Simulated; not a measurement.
# Band-structure calculation of Nb$_{2}$N

System: Nb$_{2}$N (slab, 3 atoms in the cell).
Method: DFT PBE+D3(BJ), scalar-relativistic, plane waves, PAW, no spin polarisation.

It belongs to a series of runs on one base structure; here: field of +0.10 V/A along the normal, atoms held. Figures and captions count atoms from 1; the log counts them from 0 in places.

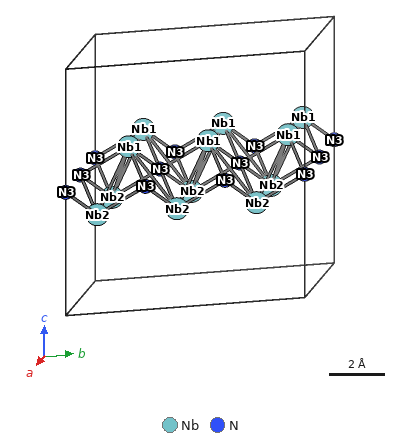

*The input geometry (ball-and-stick view of the 2 × 3 repeat of the cell, with the vacuum cut short, seen slightly off an axis; atoms are numbered from 1 in the order of the input).*

Input file
```yaml
crystal:
  lattice:
    - [3.1164898873, 0.0, 0.0]
    - [-1.5582449436, 2.698959413, 0.0]
    - [0.0, 0.0, 30.0]
  atoms:
    - { symbol: Nb, position: [0.3333333333, 0.6666666667, 0.5376980643] }
    - { symbol: Nb, position: [0.6666666667, 0.3333333333, 0.4623019357] }
    - { symbol: "N", position: [0.0, 0.0, 0.5] }
  periodic: [true, true, false]
basis:
  ecutwfc: 420
kpoints:
  mp_grid: { grid: [18, 18, 1] }
  band_path:
    path:
      - [0, 0, 0]
      - [0.5, 0, 0]
      - [0.3333333333333, 0.3333333333333, 0]
      - [0, 0, 0]
    npoints: 8
hamiltonian:
  xc: pbe
  dispersion: d3bj
scf:
  occupations: { method: gaussian, width: 0.1 }
output:
  forces: true
  stress: true
  eigenvalues: true
  write_density: true
  write_potential: true
  elf: true
  volumetric_format: npy
efield:
  axis: 3
  amplitude: 0.1
```

Hardware: 1 thread of Intel Xeon @ 2.50GHz (Skylake/Cascade Lake), 64 GiB of memory available, shared host.

Command:
```bash
dft run input.yaml --threads 1 --pin off --max-ram 2560MiB --backend cpu --events-out ev --progress --plain --runs-dir out
```

Output
```
Engine: dft, x86_64-unknown-linux-gnu
Pseudopotentials: kind: paw
Pseudopotential: Nb, paw, valence charge 13, recommended cutoff 420 eV (normal), Nb.paw
Pseudopotential: N, paw, valence charge 5, recommended cutoff 420 eV (normal), N.paw
Functional definition: PBE
  parameter kappa = 0.804
  parameter beta = 0.06672455060314922
  exchange = pbe_x(kappa = kappa, mu = beta*pi^2/3)
  correlation = pbe_c(beta = beta)
Crystal: 3 atoms, lattice volume = 252.338 Å³
Basis set: ecut = 420 eV, 4901 PW (Γ), exchange–correlation on 48×48×432 points (8 copies of the dense FFT grid, shifted against one another)
Bands: 20, of which v1, the nominal top of the filled ones, is band 16 counted from 1 (15 counted from 0)
Symmetry: 6 space group operations
k-points: 37 of 324 (time reversal used)
Non-local potential: Nb, projectors of the file, l = 0: 3, l = 1: 2, l = 2: 2, l = 3: 1
Non-local potential: N, projectors of the file, l = 0: 2, l = 1: 2, l = 2: 1
PAW form: soft (Blöchl's): semilocal exchange-correlation on the pseudo side does not see the compensation charge
PAW one-centre angular grid: Nb, 590 points (default); XC on 64 Gauss nodes
PAW one-centre angular grid: N, 110 points (default); XC on 64 Gauss nodes
Initial density: superposition of atomic densities (neutral atoms: chi_scale 0, normalization atom, screened)
Initial wavefunctions: pseudopotential atomic-orbital guess
Functional: x = pbe(κ = 0.804, μ = 0.2195149727645171), c = pbe(β = 0.06672455060314922)
SCF iter   1: F=—  HF=-9493.727915 eV  |F-HF|=—  |Δ(HF+E_count)|=         —  Δρ=6.68e-2  dr2=2.02e1  ethr=3.10e-3  p=0.027 e·Å  V_vac-E_F(+/−)=6.24/5.18 eV  ⟨swp⟩=11.7  Hψ=5962  notcnv=0
efield: sawtooth ramp at fractional position 0.7833 (placed from the atoms, in the widest stretch of the axis that holds none; the zero of the levels goes with the place), width 0.4333; the density the first Hamiltonian is built on has a dipole p = 0.027 e·Å; `efield.dipole_correction` is off, so that where the cell repeats along the axis the dipole's images put a field D = 1.92e-2 V/Å through it; the planar-averaged density in the ramp window peaks in size at 3.5e-7 e/Å³
preconditioner: auto → LDOS  [metal: Δε(μ)=0.057 eV  Ē_g=6.857 eV  σ=0.100 eV  W_gap=0.32  n_scr=18 (ndim 8)  ℏωp=8.4 eV  f_vac=0.752  D(μ)=2.02/eV (n_scr^D=10)  β→1.0]
SCF iter   2: F=—  HF=-9489.526575 eV  |F-HF|=—  |Δ(HF+E_count)|=    4.20e0  Δρ=2.46e-2  dr2=1.64e0  ethr=3.10e-3  p=0.030 e·Å  V_vac-E_F(+/−)=5.35/4.36 eV  ⟨swp⟩=5.3  Hψ=2664  notcnv=0  defer=3
SCF iter   3: F=—  HF=-9489.265216 eV  |F-HF|=—  |Δ(HF+E_count)|=   2.61e-1  Δρ=6.18e-3  dr2=1.10e-1  ethr=3.10e-3  p=0.029 e·Å  V_vac-E_F(+/−)=5.22/4.22 eV  ⟨swp⟩=4.3  Hψ=2075  notcnv=0  defer=4
SCF iter   4: F=—  HF=-9489.233010 eV  |F-HF|=—  |Δ(HF+E_count)|=   3.22e-2  Δρ=1.84e-3  dr2=1.02e-2  ethr=3.56e-4  p=0.030 e·Å  V_vac-E_F(+/−)=5.15/4.15 eV  ⟨swp⟩=3.6  Hψ=2137  notcnv=0  defer=9
SCF iter   5: F=—  HF=-9489.232718 eV  |F-HF|=—  |Δ(HF+E_count)|=   2.92e-4  Δρ=4.25e-4  dr2=7.37e-4  ethr=3.28e-5  p=0.030 e·Å  V_vac-E_F(+/−)=5.13/4.13 eV  ⟨swp⟩=3.8  Hψ=1670  notcnv=0  defer=9
SCF iter   6: F=—  HF=-9489.232993 eV  |F-HF|=—  |Δ(HF+E_count)|=   2.75e-4  Δρ=1.20e-4  dr2=4.97e-5  ethr=2.38e-6  p=0.030 e·Å  V_vac-E_F(+/−)=5.10/4.10 eV  ⟨swp⟩=3.6  Hψ=1509  notcnv=0  defer=9
SCF iter   7: F=—  HF=-9489.233029 eV  |F-HF|=—  |Δ(HF+E_count)|=   3.65e-5  Δρ=4.62e-5  dr2=7.08e-6  ethr=1.60e-7  p=0.030 e·Å  V_vac-E_F(+/−)=5.09/4.09 eV  ⟨swp⟩=3.9  Hψ=1728  notcnv=0  defer=9
SCF iter   8: F=—  HF=-9489.233029 eV  |F-HF|=—  |Δ(HF+E_count)|=   1.77e-7  Δρ=8.28e-6  dr2=5.82e-7  ethr=2.28e-8  p=0.030 e·Å  V_vac-E_F(+/−)=5.08/4.09 eV  ⟨swp⟩=3.6  Hψ=1567  notcnv=0  defer=9
SCF iter   9: F=-9489.233030 eV  HF=-9489.233030 eV  |F-HF|=1.40e-8  |Δ(HF+E_count)|=   4.30e-7  Δρ=2.82e-6  dr2=6.13e-8  ethr=3.23e-10  p=0.030 e·Å  V_vac-E_F(+/−)=5.08/4.09 eV  ⟨swp⟩=24.0  Hψ=9698  notcnv=0
SCF 1 converged in 9 iterations: F = -9489.233030 eV  dr2 = 6.13e-8
  greatest PAW one-centre occupation: 0.998 electrons in one spin orbital (limit 2), on the Nb atom at site 1 (counted from 0), in its partial waves of l = 0
```

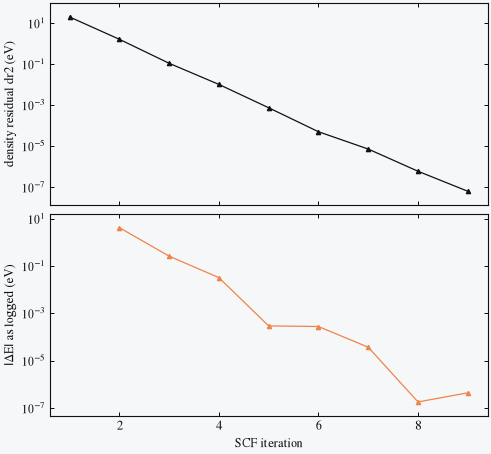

*Convergence of the self-consistent field: density residual dr2 and size of the energy change against the SCF iteration.*

The residual falls at every step.

```
NSCF: frozen V_eff on 25 k-points
efield: sawtooth ramp at fractional position 0.7833 (kept from the solve that this one continues, or follows in the run), width 0.4333; the density the first Hamiltonian is built on has a dipole p = 0.030 e·Å; `efield.dipole_correction` is off, so that where the cell repeats along the axis the dipole's images put a field D = 2.13e-2 V/Å through it; the planar-averaged density in the ramp window peaks in size at 9.9e-7 e/Å³
WARN: The output density's exchange-correlation potential varies sharply where the density is thin. Do not read a vacuum level from v_tot or v_xc, or from such a field of the output density. On a cell that repeats whose density bears no net charge and no dipole along the vacuum's axis use v_es (v_loc + v_h of the components); under efield.dipole_correction with no amplitude use v_es + v_field, which holds any external_charges[].barrier, or the levels of the report's work_function block, which leave it out; under a non-zero efield.amplitude the vacuum is tilted and has no level; on a cell that repeats and bears such a dipole with no correction it is tilted too, and efield.dipole_correction with no amplitude gives each side of its ramp a level where efield: is served; in a cell that repeats whose density bears a net charge (total_charge, or a fill off its count) it is curved and has none; of a slab under crystal.periodic whose density bears no net charge use v_es, which has a level on each side, short of where the two are joined; of another it falls or rises all the way out and has none; of a slab beside external_charges read slab_vacuum_level instead, which it has where they leave it neutral. The grid or the basis barely resolves most such structure, and the values can differ between equally converged runs; as a rule a tighter scf.convergence.dr2_threshold does not remove it. Where the density itself ripples (under the LDA too) a higher basis.ecutwfc lessens it. The files hold the spikes' plane waves up to the density's cutoff. Files: v_tot_of_output_density and the like, and their columns of v_z.tsv (output.write_potential); v_xc_of_output_density and the like, and their columns of v_comp_z.tsv (output.write_potential_components). Measured: with its Gaussian average of σ = 0.25 Å subtracted twice, the exchange-correlation potential is over 0.1 eV at 1 of the grid points where the equally averaged density (valence and model cores) is under 1e-3 e/Å³, and 0.190 eV at the most among them, at an averaged density of 8.2e-9 e/Å³. The input density's (outcome.potential() and, of a run that writes arrays, v_tot and v_xc) is over 0.1 eV, so measured, at 8 points of its own thin density, 0.127 eV at the most. See output.write_potential in the manual, Limitations
SCF converged after 9 iterations
Free energy (F): -9489.233030 eV
Harris-Foulkes:  -9489.233030 eV  (|F-HF|=1.40e-8)
Internal energy: -9489.224539 eV  (E = F + TS)
E sigma→0 (E₀):  -9489.228784 eV
Entropy (-TS):   -0.008491 eV (-2.830 meV/atom)
Fermi energy:    -4.616808 eV
Dipole field:    D = 0.021383 V/Å  (p = 0.029819 e·Å, saw-weighted)
Work function:   not extracted (applied field tilts the vacuum); planar V_es + V_field profile in the machine report
Levels:          The Fermi level and band energies are counted from a zero that moves with the ramp; work functions are not
--- Per-component energies (eV) ---
  E_band       = -825.261458
  E_kinetic    = 920.150985
  E_local      = -65546.476069  (includes V_loc(G=0)·N_el)
  E_nonlocal   = 284.261377
  E_hartree    = 32125.565923
  E_xc         = -410.150528
  E_vxc        = -501.005746  (∫ρ·V_xc dr)
  E_paw        = -6273.538497  (= ΣΔE_a)
  E_vpaw       = -233.289993  (= ΣTr[D̂ρ^β])
  E_aug_tail   = 0.000112  (compensation charges beyond the density's cutoff)
  E_efield     = -0.002982  (sawtooth field / dipole correction)
  E_vefield    = -0.002982  (∫n·V_field dr)
  E_ewald      = 29411.924258
  E_disp       = -0.959118  (pairwise vdW)
  E_smearing   = -0.008491  (= −TS)
  E_closure    = 0.000000  (closes the sum)
  Σ components = -9489.233030   (vs F -9489.233030, Δ=0.00e0)
--- Forces (eV/Å), atoms counted from 1 ---
  atom   1  Nb    -0.00000000    -0.00000000    -0.00090789
  atom   2  Nb     0.00000000     0.00000000    -0.00202323
  atom   3  N     -0.00000000     0.00000000     0.00284468
  max |Σ_I F_I| component: 8.64e-5 eV/Å
--- 2D stress c σ (N/m, compression-positive) ---
        0.010095       0.000000       0.000000
        0.000000       0.010095       0.000000
        0.000000       0.000000       0.000000
  P = ½ c Tr σ = 0.0101 N/m
--- Band table (eV; the first three rows and the last of 37) ---
  k-point 0: bands = ["-60.1788", "-60.0185", "-36.8470", "-35.9354", "-35.8971", "-35.8971", "-35.7801", "-35.7801", "-21.0518", "-12.3347", "-11.0720", "-11.0720", "-6.2589", "-5.5089", "-5.5089", "-5.2833", "-5.2433", "-3.6056", "-3.6056", "-3.1409"]
  k-point 1: bands = ["-60.1752", "-60.0170", "-36.8413", "-35.9671", "-35.9064", "-35.8914", "-35.7977", "-35.7807", "-21.0371", "-12.2657", "-11.1270", "-11.0562", "-6.1733", "-5.7544", "-5.4521", "-5.2460", "-5.1859", "-3.9061", "-3.6401", "-2.7693"]
  k-point 2: bands = ["-60.1648", "-60.0130", "-36.8255", "-36.0428", "-35.9316", "-35.8928", "-35.8450", "-35.7838", "-20.9977", "-12.0736", "-11.2614", "-11.0139", "-6.1764", "-5.9693", "-5.3562", "-5.2890", "-5.1202", "-3.9821", "-3.6682", "-2.8190"]
  k-point 36: bands = ["-60.0042", "-60.0034", "-36.6253", "-36.5486", "-36.5481", "-36.1696", "-35.9792", "-35.9785", "-20.7656", "-11.3309", "-11.3309", "-10.4146", "-6.1268", "-6.0578", "-6.0572", "-4.3086", "-3.4328", "-3.4327", "-1.7452", "-1.7432"]
```

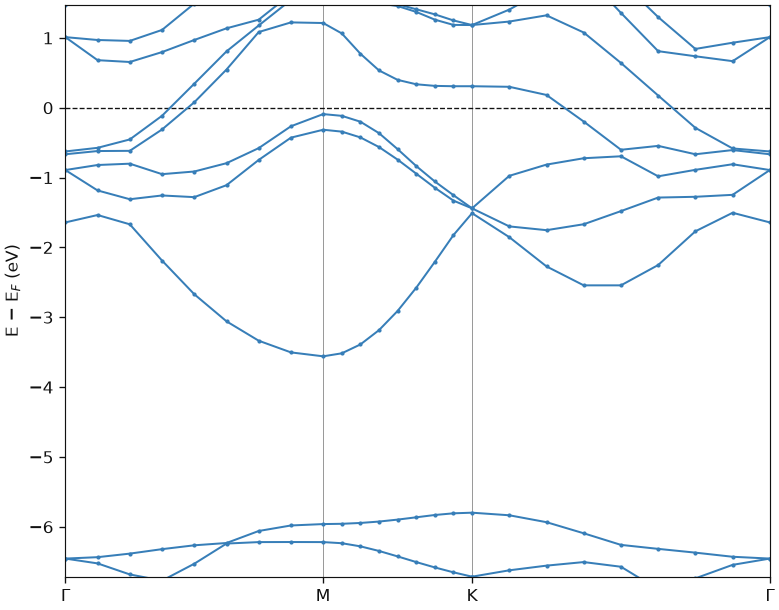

*Band structure along Γ–M–K–Γ, with energies from the Fermi level.*

Bands cross the Fermi level: a metal at this level of theory.

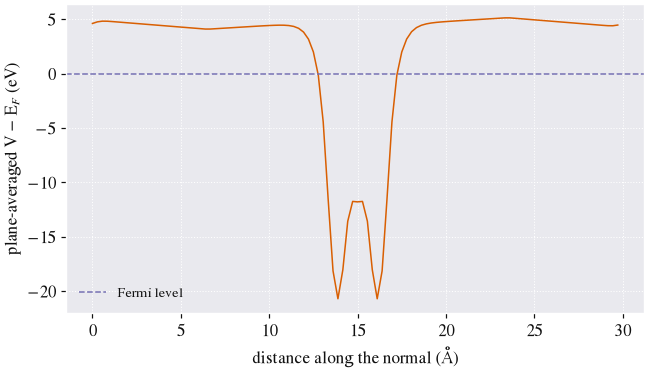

*Plane average of the electrostatic potential energy of an electron across the cell, from the Fermi level.*

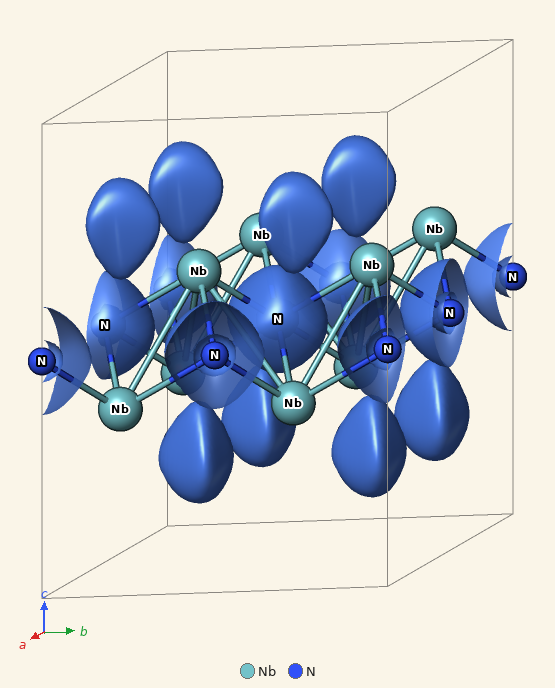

*Isosurface of the ELF at 0.6 (blue), seen slightly off an axis. Core shells and regions of very low density are left out. Sticks mark near contacts.*

Counts are for one cell; the picture repeats the cell along the surface. Profiles from the grid: Nb–N (2.13 Å): the ELF peaks at about 0.80 in the valence shell of N, 0.6 Å from its nucleus, and drops to about 0.20 between the two atoms; a polar contact without a shared pair, in a metal. Nb–Nb (2.89 Å): the ELF is about 0.25 at the midpoint; no shared electron pair. In a PAW calculation such maps are meaningful between the atoms, not at the nuclei.

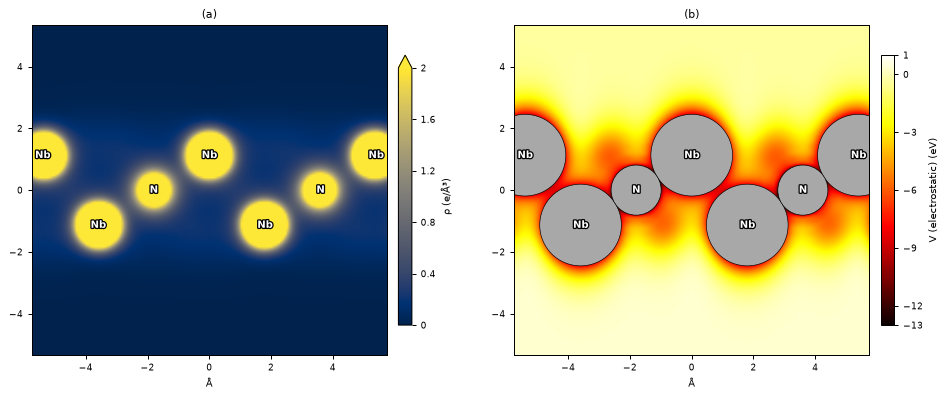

*(a) valence charge density (pseudo); (b) electrostatic potential (local pseudopotential plus Hartree) felt by an electron on the (110) plane of the calculation cell, a cut from vacuum to vacuum. Grey discs, where drawn, cover atomic cores.*

The section cuts through Nb and N sites. Nb–N (2.13 Å): ρ at the midpoint is about 0.67 e/Å³. Nb–Nb (2.89 Å): the density is about 0.3 e/Å³ at the midpoint. The density dies away to nearly zero in the vacuum.

Results in brief

| quantity | value |
| --- | --- |
| outcome | converged |
| electrons treated | 31 |
| free energy | −9489.2330 eV |
| Fermi energy | −4.617 eV |
| gap on the k-point mesh | none (metallic) |
| largest force (length of the vector) | 0.003 eV/Å |
| wall time | 39 s |
| peak memory | 0.54 GiB |

Notes

The program warns: the exchange-correlation potential is rough where the density is thin. The cell holds an odd number of electrons but the run has no spin polarisation, so it comes out as a metal.
